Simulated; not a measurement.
## Geometry relaxation, with input and output: C3H8BNSi (part 1 of 2)

System: C3H8BNSi.
Method: RKS r2SCANh/STO-3G.

It belongs to a series of runs on one base structure; here: start relaxed. Figures and captions count atoms from 1; the log counts them from 0 in places.

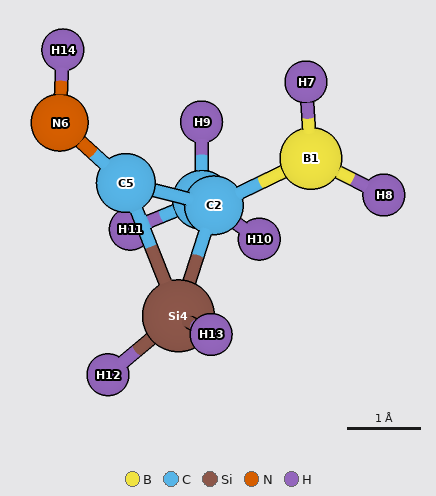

Figure 1. The starting structure (ball-and-stick view, seen at a tilt; atoms are numbered from 1 in the order of the input).

Key numbers:

```json
{"quantity": "outcome", "value": "converged"}
{"quantity": "total energy", "value": "−13121.6588 eV"}
{"quantity": "mean-field energy", "value": "−13121.6588 eV"}
{"quantity": "largest force (length of the vector) at the end", "value": "0.016 eV/Å"}
{"quantity": "hardware", "value": "1 thread of Arm Neoverse V2, 128 GiB of memory available, shared host"}
{"quantity": "wall time", "value": "95 s"}
{"quantity": "peak memory", "value": "0.15 GiB"}
```

Input:
```yaml
crystal:
  periodic: [false, false, false]
  atoms:
    - { symbol: B, position_ang: [-0.8133, -1.4438, -0.6226] }
    - { symbol: C, position_ang: [0.0314, -0.1705, -0.1763] }
    - { symbol: C, position_ang: [1.367, -0.4933, 0.4167] }
    - { symbol: Si, position_ang: [0.0632, 1.2005, -1.2565] }
    - { symbol: C, position_ang: [-0.7164, 0.8794, 0.5391] }
    - { symbol: "N", position_ang: [-1.3532, 1.3083, 1.5911] }
    - { symbol: H, position_ang: [-1.7005, -1.7862, 0.0734] }
    - { symbol: H, position_ang: [-0.4512, -2.075, -1.5223] }
    - { symbol: H, position_ang: [1.2734, -1.1448, 1.3514] }
    - { symbol: H, position_ang: [2.0338, -1.0137, -0.2973] }
    - { symbol: H, position_ang: [1.9226, 0.4219, 0.7891] }
    - { symbol: H, position_ang: [1.0506, 2.2283, -1.1186] }
    - { symbol: H, position_ang: [-1.2209, 1.3822, -2.1561] }
    - { symbol: H, position_ang: [-1.4993, 0.6774, 2.4177] }
basis:
  gaussian: { orbitals: STO-3G }
hamiltonian:
  xc: r2scanh
relax:
  f_tol: 0.02
  max_steps: 40
scf:
  lower_state_search: "off"
```

Run as:
```bash
dft run input.yaml --threads 1 --pin off --max-ram 2048MiB --backend cpu --events-out ev --progress --plain --runs-dir out
```

Output:
```
The last accepted step is kept in [file] (removed where the run ends without a failure and the disk answers)
Engine: dft, aarch64-unknown-linux-gnu
Functional definition: r2SCANh
  parameter a = 0.1
  parameter k0 = 0.174
  parameter k1 = 0.065
  parameter a1 = 4.9479
  exchange = (1 - a)*r2scan_x(k0 = k0, k1 = k1, a1 = a1) + a*exact_x
  correlation = r2scan_c
these checks for a lower state are left out or cut short: stability, starts, cluster_reference, orbital_swaps, neighbouring_geometries, increment
615 factors; integrals over basis functions are off by at most 2.0e-5 eV
mean field evaluation 1: about -13116.9760 eV, gradient 2.6e1 eV
mean field evaluation 2: about -13061.1161 eV, gradient 1.1e2 eV
mean field evaluation 4: about -13119.3589 eV, gradient 4.6e0 eV
mean field evaluation 8: about -13119.3261 eV, gradient 2.6e-1 eV
mean field evaluation 16: about -13119.3264 eV, gradient 1.6e-5 eV
mean field -13119.32636807 eV, -482.1263514277 hartree, gradient 2.2e-6 eV, S^2 0.000000; 0 other end points of the search recorded, 0 dependent functions left out
the calculation of the forces begins
reference -13119.32637475 eV, -482.1263516732 hartree; 26, 26 occupied and 16, 16 virtual orbitals, 615 factors
relax step   1: F+E_penalty+E_count = -13119.32636807 eV  Δ(F+E_penalty+E_count) = +0.000e0 eV  max|allowed force component| = 5.121e0 eV/Å  Δτ_max = 0.0000 Å  (15 SCF iters, accepted)
these checks for a lower state are left out or cut short: stability, starts, cluster_reference, orbital_swaps, neighbouring_geometries, increment
615 factors; integrals over basis functions are off by at most 2.5e-5 eV
mean field -13120.73499610 eV, -482.1781175530 hartree, gradient 6.6e-6 eV, S^2 0.000000; 0 other end points of the search recorded, 0 dependent functions left out
[... from here on the field's lines of each further geometry are left out, up to the last ...]
relax step   2: F+E_penalty+E_count = -13120.73499610 eV  Δ(F+E_penalty+E_count) = -1.409e0 eV  max|allowed force component| = 2.747e0 eV/Å  Δτ_max = 0.1978 Å  (19 SCF iters, accepted)
relax step   3: F+E_penalty+E_count = -13120.94407794 eV  Δ(F+E_penalty+E_count) = -2.091e-1 eV  max|allowed force component| = 1.833e0 eV/Å  Δτ_max = 0.1984 Å  (19 SCF iters, accepted)
relax step   4: F+E_penalty+E_count = -13121.15008652 eV  Δ(F+E_penalty+E_count) = -2.060e-1 eV  max|allowed force component| = 8.982e-1 eV/Å  Δτ_max = 0.2000 Å  (18 SCF iters, accepted)
relax step   5: F+E_penalty+E_count = -13121.25208006 eV  Δ(F+E_penalty+E_count) = -1.020e-1 eV  max|allowed force component| = 9.214e-1 eV/Å  Δτ_max = 0.1924 Å  (18 SCF iters, accepted)
relax step   6: F+E_penalty+E_count = -13121.35030490 eV  Δ(F+E_penalty+E_count) = -9.822e-2 eV  max|allowed force component| = 9.082e-1 eV/Å  Δτ_max = 0.1952 Å  (17 SCF iters, accepted)
relax step   7: F+E_penalty+E_count = -13121.45462602 eV  Δ(F+E_penalty+E_count) = -1.043e-1 eV  max|allowed force component| = 5.760e-1 eV/Å  Δτ_max = 0.1948 Å  (19 SCF iters, accepted)
relax step   8: F+E_penalty+E_count = -13121.52245462 eV  Δ(F+E_penalty+E_count) = -6.783e-2 eV  max|allowed force component| = 2.999e-1 eV/Å  Δτ_max = 0.2000 Å  (19 SCF iters, accepted)
relax step   9: F+E_penalty+E_count = -13121.53682400 eV  Δ(F+E_penalty+E_count) = -1.437e-2 eV  max|allowed force component| = 9.824e-1 eV/Å  Δτ_max = 0.1950 Å  (19 SCF iters, accepted)
relax step  10: F+E_penalty+E_count = -13121.56192158 eV  Δ(F+E_penalty+E_count) = -2.510e-2 eV  max|allowed force component| = 2.902e-1 eV/Å  Δτ_max = 0.0728 Å  (18 SCF iters, accepted)
relax step  11: F+E_penalty+E_count = -13121.52621879 eV  Δ(F+E_penalty+E_count) = +3.570e-2 eV  max|allowed force component| = 7.912e-1 eV/Å  Δτ_max = 0.2000 Å  (18 SCF iters, rejected (line search))
relax step  12: F+E_penalty+E_count = -13121.58208711 eV  Δ(F+E_penalty+E_count) = -2.017e-2 eV  max|allowed force component| = 2.351e-1 eV/Å  Δτ_max = 0.0999 Å  (18 SCF iters, accepted)
relax step  13: F+E_penalty+E_count = -13121.59882851 eV  Δ(F+E_penalty+E_count) = -1.674e-2 eV  max|allowed force component| = 1.276e-1 eV/Å  Δτ_max = 0.0973 Å  (18 SCF iters, accepted)
relax step  14: F+E_penalty+E_count = -13121.60969159 eV  Δ(F+E_penalty+E_count) = -1.086e-2 eV  max|allowed force component| = 4.421e-1 eV/Å  Δτ_max = 0.1464 Å  (19 SCF iters, accepted)
relax step  15: F+E_penalty+E_count = -13121.61751344 eV  Δ(F+E_penalty+E_count) = -7.822e-3 eV  max|allowed force component| = 3.911e-1 eV/Å  Δτ_max = 0.0556 Å  (19 SCF iters, accepted)
relax step  16: F+E_penalty+E_count = -13121.63561760 eV  Δ(F+E_penalty+E_count) = -1.810e-2 eV  max|allowed force component| = 3.204e-1 eV/Å  Δτ_max = 0.1627 Å  (19 SCF iters, accepted)
relax step  17: F+E_penalty+E_count = -13121.64489267 eV  Δ(F+E_penalty+E_count) = -9.275e-3 eV  max|allowed force component| = 4.204e-1 eV/Å  Δτ_max = 0.0967 Å  (19 SCF iters, accepted)
relax step  18: F+E_penalty+E_count = -13121.65083742 eV  Δ(F+E_penalty+E_count) = -5.945e-3 eV  max|allowed force component| = 4.926e-1 eV/Å  Δτ_max = 0.0537 Å  (19 SCF iters, accepted)
relax step  19: F+E_penalty+E_count = -13121.65622588 eV  Δ(F+E_penalty+E_count) = -5.388e-3 eV  max|allowed force component| = 1.294e-1 eV/Å  Δτ_max = 0.0237 Å  (20 SCF iters, accepted)
relax step  20: F+E_penalty+E_count = -13121.65418895 eV  Δ(F+E_penalty+E_count) = +2.037e-3 eV  max|allowed force component| = 1.366e-1 eV/Å  Δτ_max = 0.0218 Å  (19 SCF iters, rejected (line search))
relax step  21: F+E_penalty+E_count = -13121.65843389 eV  Δ(F+E_penalty+E_count) = -2.208e-3 eV  max|allowed force component| = 2.656e-2 eV/Å  Δτ_max = 0.0106 Å  (20 SCF iters, accepted)
the calculation of the forces begins
reference -13121.65862833 eV, -482.2120604114 hartree; 26, 26 occupied and 16, 16 virtual orbitals, 618 factors
relax step  22: F+E_penalty+E_count = -13121.65862192 eV  Δ(F+E_penalty+E_count) = -1.880e-4 eV  max|allowed force component| = 4.030e-2 eV/Å  Δτ_max = 0.0151 Å  (19 SCF iters, accepted)
these checks for a lower state are left out or cut short: stability, starts, cluster_reference, orbital_swaps, neighbouring_geometries, increment
618 factors; integrals over basis functions are off by at most 9.8e-5 eV
mean field -13121.65878890 eV, -482.2120663124 hartree, gradient 2.0e-6 eV, S^2 0.000000; 0 other end points of the search recorded, 0 dependent functions left out
the calculation of the forces begins
reference -13121.65879531 eV, -482.2120665479 hartree; 26, 26 occupied and 16, 16 virtual orbitals, 618 factors
relax step  23: F+E_penalty+E_count = -13121.65878890 eV  Δ(F+E_penalty+E_count) = -1.670e-4 eV  max|allowed force component| = 1.448e-2 eV/Å  Δτ_max = 0.0041 Å  (12 SCF iters, accepted)
```

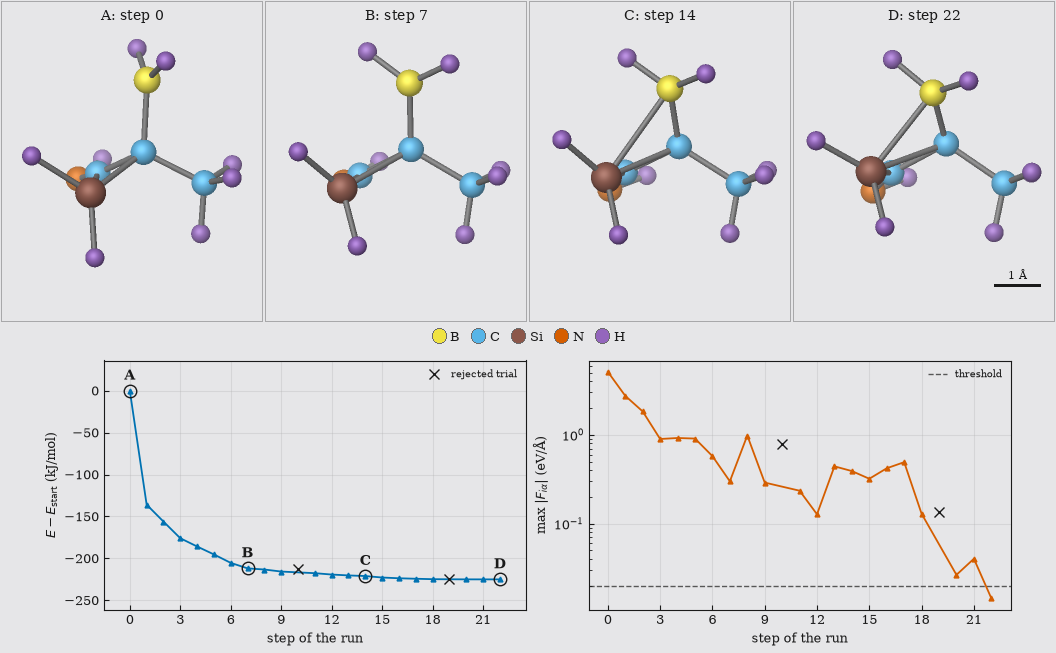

Figure 2. Frames of the relaxation (ball-and-stick view, seen at a tilt) above the curves, on which the letters mark them (the first geometry is step 0 here and step 1 in the log).

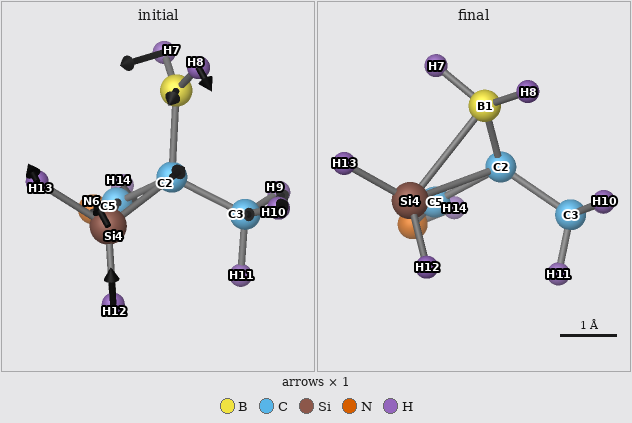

Figure 3. Before (left) and after (right) the relaxation, at one scale (ball-and-stick view, seen at a tilt). The black arrows give the displacements, at true length. H7 moves most after the best rigid fit: 1.35 Å. Largest moves by element: H 1.35 Å, Si 0.59 Å, C 0.51 Å, B 0.46 Å, N 0.28 Å. Distances before and after: B1–Si4 2.857 → 2.196 Å, C2–Si4 1.746 → 2.079 Å, Si4–H13 1.578 → 1.442 Å, Si4–C5 1.984 → 1.848 Å. New bonds form: B1–Si4 (2.86 → 2.20 Å). Among the angles that change: B1–C2–Si4 117.7° → 73.7°, C2–Si4–H13 115.4° → 133.0°, C5–Si4–H13 102.4° → 119.8°. Over 22 geometry steps the energy falls by 225.0 kJ/mol. Largest force component: 5.1 eV/Å at the start, 0.014 eV/Å at the end. The line search rejected the trial steps at points 10, 19 (counted from 0) and went back. (Atoms are counted from 1 in the order of the input.)

```
Total energy: -13121.65879531 eV, -482.2120665479 hartree
Atom 0 at    -0.635666    -1.159527    -0.931014 Å, force    -0.000676    -0.001882    -0.002622 eV/Å
Atom 1 at    -0.045861    -0.440401     0.244446 Å, force     0.007490     0.007411    -0.001406 eV/Å
Atom 2 at     1.419760    -0.586490     0.689918 Å, force    -0.004612    -0.014475     0.005532 eV/Å
Atom 3 at    -0.494436     1.019453    -1.166077 Å, force    -0.003162    -0.003893     0.005012 eV/Å
Atom 4 at    -0.729261     0.851101     0.659615 Å, force     0.003881     0.001623     0.001118 eV/Å
Atom 5 at    -1.145177     1.478611     1.721290 Å, force    -0.005324    -0.002578     0.002598 eV/Å
Atom 6 at    -1.791914    -1.143794    -1.095283 Å, force    -0.000817     0.005405    -0.000058 eV/Å
Atom 7 at     0.028410    -1.901671    -1.532695 Å, force     0.000989    -0.001020     0.000342 eV/Å
Atom 8 at     1.418748    -1.092959     1.667410 Å, force     0.005240     0.001127     0.000566 eV/Å
Atom 9 at     1.985343    -1.204894    -0.016905 Å, force    -0.002639    -0.002935    -0.000579 eV/Å
Atom 10 at     1.922744     0.381942     0.817652 Å, force    -0.001590     0.010651    -0.003993 eV/Å
Atom 11 at     0.702255     1.719962    -1.562394 Å, force     0.001726     0.000180     0.000479 eV/Å
Atom 12 at    -1.636396     1.246108    -2.017583 Å, force    -0.001316     0.000000    -0.003924 eV/Å
Atom 13 at    -1.011349     0.803259     2.550421 Å, force     0.000808     0.000387    -0.003066 eV/Å
Dipole moment:     0.360408     0.159544    -0.030982 e Å
Checks for a lower state left out: stability, starts, cluster_reference, orbital_swaps, neighbouring_geometries, increment
```

Trajectory as extended XYZ (Å, eV, eV/Å), 23 frames, from step=1 to step=23:
```
14
Properties=species:S:1:pos:R:3:forces:R:3 step=1 energy=-13119.32637
B    -0.8133   -1.4438   -0.6226    0.9882   0.5550   1.2371
C     0.0314   -0.1705   -0.1763   -1.3344  -5.1209   1.6606
C     1.3670   -0.4933    0.4167    2.5859  -1.0201   2.7192
Si    0.0632    1.2005   -1.2565   -4.8579   4.2259  -1.1918
C    -0.7164    0.8794    0.5391   -0.0199   1.6542  -0.4348
N    -1.3532    1.3083    1.5911    0.3146   1.7726  -2.0751
H    -1.7005   -1.7862    0.0734   -0.1087   0.0393  -0.4344
H    -0.4512   -2.0750   -1.5223   -0.0735  -0.2540  -0.5438
H     1.2734   -1.1448    1.3514    0.0555   0.6733  -1.3910
H     2.0338   -1.0137   -0.2973   -0.2026   0.0828   0.1851
H     1.9226    0.4219    0.7891   -0.7551  -0.7642  -0.6638
H     1.0506    2.2283   -1.1186    0.3695  -0.0046  -0.3978
H    -1.2209    1.3822   -2.1561    2.5891  -0.2504   1.1417
H    -1.4993    0.6774    2.4177    0.4494  -1.5889   0.1889
14
Properties=species:S:1:pos:R:3:forces:R:3 step=2 energy=-13120.73500
B    -0.7444   -1.5030   -0.5469   -0.8088   0.9243  -0.4086
C     0.0174   -0.1987   -0.1227   -0.0524  -2.7470   0.2456
C     1.3987   -0.5201    0.4603    0.9661   0.1096   0.5112
Si   -0.0960    1.2942   -1.1858   -0.6425   1.5764   1.3556
C    -0.7278    0.9201    0.5476    0.4835   0.7503  -1.4536
N    -1.3490    1.3636    1.5784   -0.7603   0.7028   0.6832
H    -1.7488   -1.7874    0.0188    0.4409  -0.1726  -0.1500
H    -0.4736   -2.0569   -1.5552    0.2603  -0.1697   0.4550
H     1.3132   -1.1692    1.3497    0.0453   0.1265  -0.1646
H     2.0444   -1.0274   -0.2732   -0.1014  -0.0036   0.0401
H     1.9129    0.4087    0.7748   -0.1150  -0.2852  -0.0499
H     1.0301    2.2219   -1.2014   -0.2354  -0.4286  -0.3837
H    -1.1292    1.3946   -2.1754    0.1129  -0.0413  -0.3762
H    -1.4605    0.6301    2.3599    0.4068  -0.3418  -0.3041
14
Properties=species:S:1:pos:R:3:forces:R:3 step=3 energy=-13120.94408
B    -0.8117   -1.4296   -0.6146    0.7504  -1.1583   0.2294
C    -0.0191   -0.1955   -0.0984   -0.0195  -0.0336  -0.2572
C     1.3952   -0.5275    0.4836   -0.3089   0.2109  -0.7343
Si   -0.2135    1.4217   -1.0895    1.6540   0.2195  -0.5352
C    -0.7622    0.9747    0.5686    0.1283  -0.3667  -0.3704
N    -1.3954    1.3793    1.6106   -0.1416  -0.3306   1.8333
H    -1.7688   -1.8412   -0.0385    0.0099   0.5252  -0.6040
H    -0.3481   -2.1421   -1.4878   -0.4148   0.9105   0.8210
H     1.3100   -1.1824    1.3488   -0.0439  -0.2340   0.3623
H     2.0204   -1.0324   -0.2640   -0.0137  -0.0314  -0.0438
H     1.9073    0.3871    0.7947    0.0927   0.1714   0.0850
H     1.0621    2.1601   -1.3284   -1.0633  -0.4644   0.3146
H    -1.0695    1.4139   -2.2312   -0.3678  -0.0077  -0.2783
H    -1.3196    0.5847    2.3750   -0.2618   0.5892  -0.8224
14
Properties=species:S:1:pos:R:3:forces:R:3 step=4 energy=-13121.15009
B    -0.7662   -1.4529   -0.5808   -0.0144  -0.3967  -0.0569
C    -0.0377   -0.1962   -0.0651   -0.2238  -0.5240  -0.1693
C     1.3946   -0.5312    0.4427   -0.0821   0.3393  -0.1095
Si   -0.2121    1.4052   -1.0715    0.8554   0.2598  -0.2904
C    -0.7801    0.9846    0.5952    0.2713   0.1407   0.1884
N    -1.3545    1.4306    1.6730   -0.3590  -0.8982   0.4027
H    -1.8412   -1.7728   -0.1926    0.2173   0.3226  -0.4066
H    -0.2053   -2.1785   -1.3526   -0.2787   0.4655   0.5463
H     1.3482   -1.1407    1.3502    0.0219  -0.1165   0.1573
H     1.9433   -1.0963   -0.3229    0.0043   0.0317   0.0261
H     1.9556    0.3809    0.6789    0.0997   0.0467   0.0308
H     1.0389    2.1481   -1.2747   -0.5638  -0.3109   0.1150
H    -1.0794    1.4112   -2.2140   -0.2229   0.0066  -0.1084
H    -1.4169    0.5786    2.3630    0.2747   0.6333  -0.3255
14
Properties=species:S:1:pos:R:3:forces:R:3 step=5 energy=-13121.25208
B    -0.7610   -1.4598   -0.5774   -0.8064   0.0901  -0.2211
C    -0.0418   -0.2103   -0.0576    0.1786  -0.5296   0.3021
C     1.3947   -0.5206    0.4478    0.1340   0.1922   0.0482
Si   -0.2092    1.3812   -1.0793   -0.2837   0.0083  -0.1431
C    -0.7863    0.9693    0.5966    0.0426   0.3599   0.0909
N    -1.3779    1.4058    1.6753    0.3132  -0.9214   0.3085
H    -1.9166   -1.6799   -0.3433    0.7382   0.2221  -0.3197
H    -0.1586   -2.1999   -1.2770   -0.1454   0.0667   0.3580
H     1.3621   -1.1187    1.3706    0.0088   0.0158  -0.0507
H     1.9349   -1.0991   -0.3158    0.0221   0.0563   0.0993
H     1.9638    0.3955    0.6652   -0.0214  -0.0490  -0.0164
H     1.0138    2.1291   -1.2661   -0.0627  -0.0663   0.0281
H    -1.1047    1.3979   -2.2106    0.0032  -0.0183   0.0115
H    -1.3259    0.5803    2.4005   -0.1212   0.5733  -0.4957
14
Properties=species:S:1:pos:R:3:forces:R:3 step=6 energy=-13121.35030
B    -0.7794   -1.4368   -0.5996   -0.6280   0.1022  -0.1284
C    -0.0355   -0.2237   -0.0465    0.2579  -0.5254   0.4071
C     1.4076   -0.5102    0.4587    0.0594   0.0933   0.0172
Si   -0.2291    1.3619   -1.0841   -0.4716  -0.0408  -0.0327
C    -0.7668    0.9615    0.6083   -0.0900   0.3670  -0.0649
N    -1.3468    1.3867    1.6969    0.2163  -0.9082   0.2774
H    -1.9671   -1.5659   -0.4936    0.8071   0.1788  -0.2584
H    -0.1443   -2.2435   -1.1833   -0.2395   0.0579   0.2191
H     1.3838   -1.1049    1.3852   -0.0174   0.0500  -0.0875
H     1.9568   -1.0866   -0.2990    0.0160   0.0363   0.0655
H     1.9681    0.4127    0.6709   -0.0599  -0.0395  -0.0233
H     0.9826    2.1075   -1.2842    0.1400   0.0312  -0.0391
H    -1.1404    1.3646   -2.2069    0.0452  -0.0193   0.0946
H    -1.3022    0.5473    2.4060   -0.0354   0.6166  -0.4465
```
